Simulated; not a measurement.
Run report: YN3H6, molecular dynamics (part 2 of 2)

Continued. System: YN3H6, SMILES [NH2][Y]([NH2])[NH2]. Method: RKS revPBE-d3bj/def2-SVP. The geometry comes from this level: PBE0-D4/def2-TZVP.

Geometry of the input (Å):
```
N  -1.6763  0.8988  -1.0089
Y  -0.0006  -0.0004  0.0013
N  0.5146  -2.0548  -0.3878
N  1.1618  1.1557  1.3975
H  -2.2918  0.4575  -1.6825
H  -2.0115  1.8501  -0.9088
H  1.2763  -2.5825  0.0228
H  0.0447  -2.6924  -1.0202
H  1.9670  0.8438  1.9281
H  1.0156  2.1242  1.6584
```

Trajectory as extended XYZ, continued
```
10
Properties=species:S:1:pos:R:3:forces:R:3 step=10 time_fs=5.0 energy=-5609.21668 temperature=608.6
N    -1.6975    0.9020   -1.0051   -0.6110  -1.3026  -1.5246
Y     0.0103   -0.0085    0.0048   -0.6765   0.9537  -0.0596
N     0.4946   -2.0178   -0.3800    1.1260  -3.4840  -0.8059
N     1.1335    1.1798    1.3903    0.6493   1.5501   0.7741
H    -2.2436    0.3963   -1.8313    1.0324   1.6110   1.9685
H    -2.0152    1.8811   -0.8764   -0.2385  -0.4275  -0.4127
H     1.2259   -2.7833   -0.1758   -0.5798   1.5757   0.3469
H     0.0031   -2.6555   -1.0655   -0.3168   0.9862   0.2557
H     1.8861    0.7351    1.9732   -0.4458   0.5706  -0.3027
H     1.1510    2.2460    1.5997    0.0607  -2.0331  -0.2397
10
Properties=species:S:1:pos:R:3:forces:R:3 step=11 time_fs=5.5 energy=-5609.05967 temperature=459.4
N    -1.6985    0.9030   -1.0037   -0.7899  -1.7491  -1.9773
Y     0.0113   -0.0092    0.0052   -0.7301   1.0178  -0.0737
N     0.4930   -2.0159   -0.3799    1.2555  -3.7241  -0.8425
N     1.1309    1.1814    1.3894    0.7575   2.0175   0.9213
H    -2.2511    0.3875   -1.8570    1.3072   1.8678   2.4289
H    -2.0169    1.8774   -0.8773   -0.3095  -0.2479  -0.4078
H     1.2248   -2.7956   -0.1883   -0.7335   1.7447   0.3244
H    -0.0070   -2.6439   -1.0707   -0.2808   1.0076   0.3033
H     1.8779    0.7269    1.9778   -0.4997   0.6477  -0.3513
H     1.1638    2.2687    1.5979    0.0232  -2.5819  -0.3253
10
Properties=species:S:1:pos:R:3:forces:R:3 step=12 time_fs=6.0 energy=-5608.94086 temperature=346.1
N    -1.6997    0.9036   -1.0026   -0.8583  -2.0842  -2.2659
Y     0.0123   -0.0099    0.0056   -0.7778   1.0749  -0.0856
N     0.4915   -2.0146   -0.3798    1.3202  -3.8178  -0.8618
N     1.1285    1.1833    1.3887    0.8274   2.3104   0.9944
H    -2.2555    0.3831   -1.8768    1.4632   2.0022   2.7114
H    -2.0193    1.8731   -0.8791   -0.3732  -0.0590  -0.3906
H     1.2219   -2.8038   -0.2001   -0.8085   1.8190   0.3190
H    -0.0178   -2.6300   -1.0752   -0.2608   0.9870   0.3183
H     1.8685    0.7201    1.9816   -0.5080   0.6888  -0.3673
H     1.1767    2.2852    1.5954   -0.0242  -2.9213  -0.3719
10
Properties=species:S:1:pos:R:3:forces:R:3 step=13 time_fs=6.5 energy=-5608.88576 temperature=293.5
N    -1.7010    0.9039   -1.0019   -0.8554  -2.3147  -2.4299
Y     0.0133   -0.0105    0.0059   -0.8193   1.1249  -0.0945
N     0.4903   -2.0140   -0.3800    1.3216  -3.7660  -0.8606
N     1.1262    1.1856    1.3882    0.8538   2.4611   1.0003
H    -2.2564    0.3836   -1.8902    1.5322   2.0427   2.8571
H    -2.0227    1.8686   -0.8819   -0.4224   0.1173  -0.3632
H     1.2170   -2.8077   -0.2111   -0.8056   1.7961   0.3272
H    -0.0292   -2.6136   -1.0790   -0.2579   0.9282   0.3010
H     1.8579    0.7150    1.9846   -0.4722   0.6918  -0.3497
H     1.1895    2.2947    1.5919   -0.0749  -3.0813  -0.3878
10
Properties=species:S:1:pos:R:3:forces:R:3 step=14 time_fs=7.0 energy=-5608.90466 temperature=311.6
N    -1.7025    0.9037   -1.0016   -0.8053  -2.4346  -2.4885
Y     0.0143   -0.0112    0.0062   -0.8544   1.1681  -0.0994
N     0.4893   -2.0141   -0.3803    1.2572  -3.5703  -0.8393
N     1.1241    1.1883    1.3879    0.8348   2.4859   0.9443
H    -2.2536    0.3889   -1.8968    1.5311   2.0044   2.8868
H    -2.0271    1.8644   -0.8855   -0.4495   0.2595  -0.3275
H     1.2103   -2.8072   -0.2214   -0.7233   1.6720   0.3461
H    -0.0413   -2.5951   -1.0820   -0.2709   0.8367   0.2545
H     1.8461    0.7116    1.9866   -0.3959   0.6561  -0.2991
H     1.2021    2.2968    1.5875   -0.1237  -3.0777  -0.3779
10
Properties=species:S:1:pos:R:3:forces:R:3 step=15 time_fs=7.5 energy=-5608.99348 temperature=396.5
N    -1.7041    0.9032   -1.0017   -0.7170  -2.4285  -2.4398
Y     0.0152   -0.0117    0.0066   -0.8833   1.2049  -0.1002
N     0.4885   -2.0148   -0.3807    1.1197  -3.2325  -0.8019
N     1.1220    1.1915    1.3877    0.7700   2.3822   0.8302
H    -2.2471    0.3990   -1.8964    1.4625   1.8896   2.8000
H    -2.0325    1.8608   -0.8899   -0.4484   0.3500  -0.2848
H     1.2018   -2.8027   -0.2308   -0.5582   1.4408   0.3734
H    -0.0540   -2.5745   -1.0844   -0.2962   0.7198   0.1849
H     1.8334    0.7097    1.9880   -0.2843   0.5823  -0.2180
H     1.2144    2.2915    1.5822   -0.1648  -2.9087  -0.3438
10
Properties=species:S:1:pos:R:3:forces:R:3 step=16 time_fs=8.0 energy=-5609.13423 temperature=530.8
N    -1.7059    0.9022   -1.0023   -0.5836  -2.2766  -2.2611
Y     0.0161   -0.0123    0.0069   -0.9061   1.2357  -0.0966
N     0.4879   -2.0160   -0.3813    0.8991  -2.7567  -0.7559
N     1.1202    1.1950    1.3876    0.6596   2.1278   0.6609
H    -2.2372    0.4137   -1.8893    1.3156   1.6887   2.5743
H    -2.0390    1.8581   -0.8950   -0.4148   0.3785  -0.2355
H     1.1920   -2.7948   -0.2393   -0.3067   1.0975   0.4073
H    -0.0674   -2.5522   -1.0864   -0.3274   0.5867   0.1014
H     1.8200    0.7092    1.9888   -0.1452   0.4736  -0.1109
H     1.2263    2.2793    1.5761   -0.1905  -2.5551  -0.2839
10
Properties=species:S:1:pos:R:3:forces:R:3 step=17 time_fs=8.5 energy=-5609.29542 temperature=684.2
N    -1.7077    0.9009   -1.0032   -0.3820  -1.9582  -1.9078
Y     0.0170   -0.0128    0.0073   -0.9234   1.2608  -0.0887
N     0.4874   -2.0177   -0.3820    0.5876  -2.1550  -0.7107
N     1.1184    1.1990    1.3877    0.5035   1.6837   0.4399
H    -2.2241    0.4324   -1.8761    1.0670   1.3819   2.1647
H    -2.0465    1.8563   -0.9007   -0.3483   0.3447  -0.1789
H     1.1814   -2.7843   -0.2469    0.0298   0.6434   0.4450
H    -0.0816   -2.5285   -1.0881   -0.3550   0.4468   0.0158
H     1.8063    0.7099    1.9894    0.0108   0.3355   0.0152
H     1.2378    2.2610    1.5693   -0.1900  -1.9836  -0.1944
10
Properties=species:S:1:pos:R:3:forces:R:3 step=18 time_fs=9.0 energy=-5609.43407 temperature=815.4
N    -1.7096    0.8992   -1.0045   -0.0742  -1.4561  -1.3154
Y     0.0178   -0.0133    0.0076   -0.9358   1.2808  -0.0771
N     0.4871   -2.0197   -0.3828    0.1877  -1.4541  -0.6758
N     1.1167    1.2032    1.3879    0.3007   1.0047   0.1733
H    -2.2084    0.4544   -1.8577    0.6829   0.9425   1.5064
H    -2.0549    1.8553   -0.9068   -0.2527   0.2582  -0.1144
H     1.1709   -2.7722   -0.2534    0.4373   0.0951   0.4823
H    -0.0966   -2.5037   -1.0898   -0.3678   0.3095  -0.0584
H     1.7926    0.7114    1.9900    0.1706   0.1772   0.1501
H     1.2489    2.2379    1.5621   -0.1488  -1.1578  -0.0710
10
Properties=species:S:1:pos:R:3:forces:R:3 step=19 time_fs=9.5 energy=-5609.50238 temperature=879.0
N    -1.7115    0.8972   -1.0060    0.3836  -0.7642  -0.4128
Y     0.0187   -0.0137    0.0079   -0.9442   1.2961  -0.0628
N     0.4868   -2.0221   -0.3837   -0.2759  -0.7050  -0.6569
N     1.1151    1.2076    1.3881    0.0514   0.0631  -0.1265
H    -2.1911    0.4787   -1.8356    0.1272   0.3478   0.5287
H    -2.0638    1.8549   -0.9131   -0.1359   0.1369  -0.0416
H     1.1614   -2.7599   -0.2587    0.8799  -0.5048   0.5119
H    -0.1125   -2.4782   -1.0916   -0.3541   0.1815  -0.1085
H     1.7793    0.7132    1.9910    0.3189   0.0119   0.2812
H     1.2595    2.2121    1.5546   -0.0510  -0.0632   0.0873
10
Properties=species:S:1:pos:R:3:forces:R:3 step=20 time_fs=10.0 energy=-5609.46350 temperature=841.2
N    -1.7134    0.8951   -1.0076    1.0154   0.0929   0.8350
Y     0.0195   -0.0142    0.0083   -0.9497   1.3067  -0.0471
N     0.4864   -2.0245   -0.3848   -0.7487   0.0138  -0.6529
N     1.1135    1.2120    1.3882   -0.2375  -1.1072  -0.4357
H    -2.1735    0.5038   -1.8123   -0.6129  -0.3983  -0.8016
H    -2.0731    1.8549   -0.9196   -0.0087   0.0024   0.0383
H     1.1541   -2.7488   -0.2628    1.2938  -1.0830   0.5232
H    -0.1293   -2.4523   -1.0937   -0.3044   0.0664  -0.1254
H     1.7667    0.7152    1.9927    0.4401  -0.1442   0.3944
H     1.2701    2.1861    1.5474    0.1126   1.2505   0.2718
10
Properties=species:S:1:pos:R:3:forces:R:3 step=21 time_fs=10.5 energy=-5609.31741 temperature=703.5
N    -1.7151    0.8931   -1.0090    1.7765   1.0265   2.3425
Y     0.0202   -0.0145    0.0086   -0.9530   1.3126  -0.0318
N     0.4859   -2.0269   -0.3860   -1.1493   0.6048  -0.6545
N     1.1118    1.2162    1.3883   -0.5397  -2.3579  -0.7138
H    -2.1574    0.5279   -1.7910   -1.4813  -1.2270  -2.3952
H    -2.0824    1.8548   -0.9260    0.1164  -0.1243   0.1220
H     1.1498   -2.7403   -0.2657    1.5937  -1.5431   0.5031
H    -0.1468   -2.4262   -1.0961   -0.2146  -0.0365  -0.1055
H     1.7552    0.7167    1.9952    0.5209  -0.2734   0.4763
H     1.2809    2.1631    1.5408    0.3304   2.6182   0.4569
10
Properties=species:S:1:pos:R:3:forces:R:3 step=22 time_fs=11.0 energy=-5609.12458 temperature=523.9
N    -1.7164    0.8912   -1.0100    2.5018   1.8579   3.8061
Y     0.0210   -0.0149    0.0089   -0.9548   1.3133  -0.0186
N     0.4852   -2.0293   -0.3872   -1.3923   0.9783  -0.6476
N     1.1101    1.2201    1.3883   -0.7980  -3.4096  -0.9052
H    -2.1448    0.5491   -1.7753   -2.3017  -1.9748  -3.9432
H    -2.0914    1.8545   -0.9320    0.2280  -0.2261   0.2047
H     1.1494   -2.7355   -0.2673    1.6965  -1.7941   0.4405
H    -0.1649   -2.4001   -1.0987   -0.0869  -0.1306  -0.0525
H     1.7450    0.7176    1.9990    0.5526  -0.3600   0.5166
H     1.2925    2.1463    1.5353    0.5548   3.7457   0.5993
10
Properties=species:S:1:pos:R:3:forces:R:3 step=23 time_fs=11.5 energy=-5608.99294 temperature=402.1
N    -1.7174    0.8896   -1.0104    2.9225   2.3549   4.7256
Y     0.0217   -0.0152    0.0093   -0.9549   1.3080  -0.0089
N     0.4843   -2.0314   -0.3886   -1.4228   1.0892  -0.6188
N     1.1082    1.2233    1.3881   -0.9297  -3.9371  -0.9557
H    -2.1377    0.5656   -1.7691   -2.7978  -2.4192  -4.9398
H    -2.0999    1.8536   -0.9376    0.3168  -0.2924   0.2805
H     1.1530   -2.7349   -0.2679    1.5566  -1.7871   0.3313
H    -0.1831   -2.3744   -1.1015    0.0697  -0.2211   0.0243
H     1.7361    0.7177    2.0039    0.5334  -0.3933   0.5096
H     1.3055    2.1385    1.5313    0.7062   4.2981   0.6519
10
Properties=species:S:1:pos:R:3:forces:R:3 step=24 time_fs=12.0 energy=-5609.00518 temperature=412.9
N    -1.7178    0.8884   -1.0100    2.8207   2.3660   4.6767
Y     0.0224   -0.0155    0.0096   -0.9529   1.2960  -0.0035
N     0.4831   -2.0334   -0.3901   -1.2425   0.9577  -0.5626
N     1.1061    1.2258    1.3877   -0.8648  -3.7523  -0.8420
H    -2.1373    0.5763   -1.7747   -2.7471  -2.4113  -4.9551
H    -2.1076    1.8520   -0.9426    0.3772  -0.3197   0.3439
H     1.1603   -2.7387   -0.2677    1.1892  -1.5388   0.1821
H    -0.2012   -2.3492   -1.1042    0.2419  -0.3122   0.1124
H     1.7284    0.7168    2.0101    0.4676  -0.3704   0.4556
H     1.3201    2.1410    1.5288    0.7107   4.0849   0.5924
10
Properties=species:S:1:pos:R:3:forces:R:3 step=25 time_fs=12.5 energy=-5609.14268 temperature=539.4
N    -1.7178    0.8877   -1.0087    2.2125   1.9416   3.6552
Y     0.0231   -0.0157    0.0099   -0.9482   1.2769  -0.0030
N     0.4817   -2.0352   -0.3917   -0.9063   0.6591  -0.4819
N     1.1039    1.2277    1.3872   -0.5932  -2.9356  -0.5892
H    -2.1435    0.5813   -1.7922   -2.1644  -1.9990  -3.9803
H    -2.1144    1.8497   -0.9467    0.4076  -0.3105   0.3905
H     1.1705   -2.7461   -0.2671    0.6642  -1.1218   0.0093
H    -0.2187   -2.3247   -1.1067    0.4149  -0.4062   0.1990
H     1.7219    0.7150    2.0174    0.3648  -0.2961   0.3603
H     1.3365    2.1532    1.5277    0.5481   3.1915   0.4401
10
Properties=species:S:1:pos:R:3:forces:R:3 step=26 time_fs=13.0 energy=-5609.30124 temperature=687.0
N    -1.7173    0.8873   -1.0069    1.3382   1.2888   2.0802
Y     0.0237   -0.0159    0.0103   -0.9408   1.2509  -0.0072
N     0.4802   -2.0369   -0.3934   -0.4940   0.2895  -0.3850
N     1.1016    1.2292    1.3866   -0.1732  -1.7757  -0.2572
H    -2.1549    0.5814   -1.8191   -1.2908  -1.3844  -2.4326
H    -2.1203    1.8466   -0.9498    0.4098  -0.2705   0.4187
H     1.1823   -2.7562   -0.2665    0.0753  -0.6308  -0.1673
H    -0.2352   -2.3012   -1.1086    0.5747  -0.5034   0.2730
H     1.7162    0.7125    2.0256    0.2379  -0.1823   0.2338
H     1.3541    2.1732    1.5277    0.2630   1.9180   0.2436
10
Properties=species:S:1:pos:R:3:forces:R:3 step=27 time_fs=13.5 energy=-5609.38110 temperature=763.0
N    -1.7167    0.8871   -1.0046    0.4705   0.6148   0.4538
Y     0.0244   -0.0161    0.0106   -0.9311   1.2188  -0.0152
N     0.4786   -2.0386   -0.3951   -0.0784  -0.0683  -0.2811
N     1.0993    1.2302    1.3859    0.3056  -0.5846   0.0909
H    -2.1693    0.5783   -1.8520   -0.4019  -0.7697  -0.8150
H    -2.1251    1.8428   -0.9520    0.3878  -0.2059   0.4296
H     1.1943   -2.7679   -0.2662   -0.4932  -0.1489  -0.3302
H    -0.2503   -2.2789   -1.1100    0.7103  -0.6024   0.3267
H     1.7111    0.7096    2.0343    0.1009  -0.0452   0.0893
H     1.3724    2.1977    1.5283   -0.0705   0.5914   0.0511
10
Properties=species:S:1:pos:R:3:forces:R:3 step=28 time_fs=14.0 energy=-5609.34683 temperature=732.3
N    -1.7159    0.8870   -1.0023   -0.2295   0.0333  -0.9131
Y     0.0250   -0.0162    0.0109   -0.9192   1.1823  -0.0255
N     0.4769   -2.0403   -0.3969    0.2914  -0.3609  -0.1765
N     1.0970    1.2312    1.3853    0.7657   0.4358   0.4104
H    -2.1847    0.5733   -1.8867    0.3372  -0.2644   0.5580
H    -2.1291    1.8386   -0.9531    0.3468  -0.1224   0.4270
H     1.2051   -2.7798   -0.2668   -0.9840   0.2688  -0.4679
H    -0.2638   -2.2581   -1.1105    0.8137  -0.7005   0.3551
H     1.7063    0.7066    2.0432   -0.0328   0.0980  -0.0592
H     1.3905    2.2236    1.5290   -0.3894  -0.5701  -0.1084
10
Properties=species:S:1:pos:R:3:forces:R:3 step=29 time_fs=14.5 energy=-5609.22182 temperature=615.2
N    -1.7152    0.8869   -1.0002   -0.7209  -0.4265  -1.9275
Y     0.0256   -0.0163    0.0112   -0.9058   1.1436  -0.0365
N     0.4753   -2.0420   -0.3988    0.5913  -0.5637  -0.0744
N     1.0949    1.2323    1.3847    1.1603   1.2106   0.6774
H    -2.1994    0.5677   -1.9202    0.8809   0.1068   1.5883
H    -2.1322    1.8341   -0.9533    0.2929  -0.0258   0.4155
H     1.2135   -2.7912   -0.2684   -1.3678   0.5950  -0.5744
H    -0.2753   -2.2389   -1.1102    0.8800  -0.7949   0.3560
H     1.7013    0.7038    2.0520   -0.1520   0.2321  -0.1984
H     1.4078    2.2481    1.5294   -0.6589  -1.4772  -0.2260
10
Properties=species:S:1:pos:R:3:forces:R:3 step=30 time_fs=15.0 energy=-5609.05537 temperature=457.8
N    -1.7146    0.8867   -0.9983   -1.0292  -0.7759  -2.6207
Y     0.0261   -0.0164    0.0116   -0.8913   1.1047  -0.0467
N     0.4738   -2.0438   -0.4006    0.8141  -0.6707   0.0239
N     1.0929    1.2336    1.3843    1.4692   1.7465   0.8827
H    -2.2119    0.5623   -1.9499    1.2488   0.3611   2.3023
H    -2.1346    1.8295   -0.9524    0.2325   0.0767   0.3995
H     1.2187   -2.8011   -0.2715   -1.6346   0.8203  -0.6484
H    -0.2847   -2.2216   -1.1090    0.9067  -0.8825   0.3292
H     1.6960    0.7016    2.0603   -0.2483   0.3453  -0.3172
H     1.4234    2.2692    1.5293   -0.8679  -2.1256  -0.3046
```

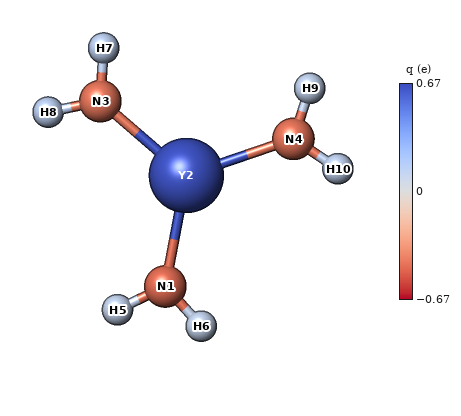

*Mulliken charges, as the colour of each atom (ball-and-stick view, seen on its broad side; atoms are numbered from 1 in the order of the input).*

By element: N −0.46 to −0.43, Y +0.63 and H +0.10 to +0.13 e.

Results in brief

| quantity | value |
| --- | --- |
| outcome | finished |
| mean temperature over the second half | 624 K |
| trajectory | 30 steps, 15 fs |
| ensemble | nvt_nose_hoover |
| temperature in the input | 1000 K |
| time step | 0.5 fs |
| potential energy (last step) | −5609.0555 eV |
| mean-field energy (last step) | −5608.6888 eV |
| dispersion energy (last step) | −0.3666 eV |
| SCF solution under orbital rotations (last step) | stable |
| largest force (length of the vector) (last step) | 2.921 eV/Å |
| dipole moment (last step) | 0.99 D |
| hardware | 4 threads of Arm Neoverse V1, 23 GiB of memory available, shared host |
| wall time | 36 s (CPU time 2.2 min) |
| peak memory | 0.15 GiB |

So short a trajectory is not equilibrated. The mean temperature stays far from the 1000 K of the thermostat over the second half: the run isn't equilibrated.
